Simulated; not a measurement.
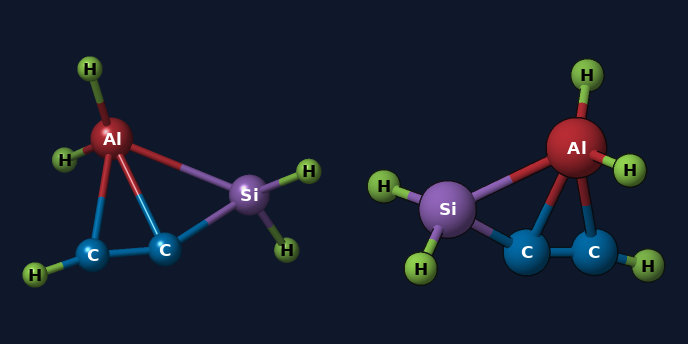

Simulated data, not a measurement (program: the program).

Both panels show the same species.

Describe the molecule.

The molecule is C₂H₅AlSi. This geometry has Cs symmetry. Coordination, clear cases only: 1 C T-shaped.

Time and hardware: a run of the PBE0-D4/def2-TZVP calculation behind this (9 atoms in its input) took 39 s of wall time on 2 threads of Arm Neoverse V2. The host was shared, so the time is rough. The program was a development build.
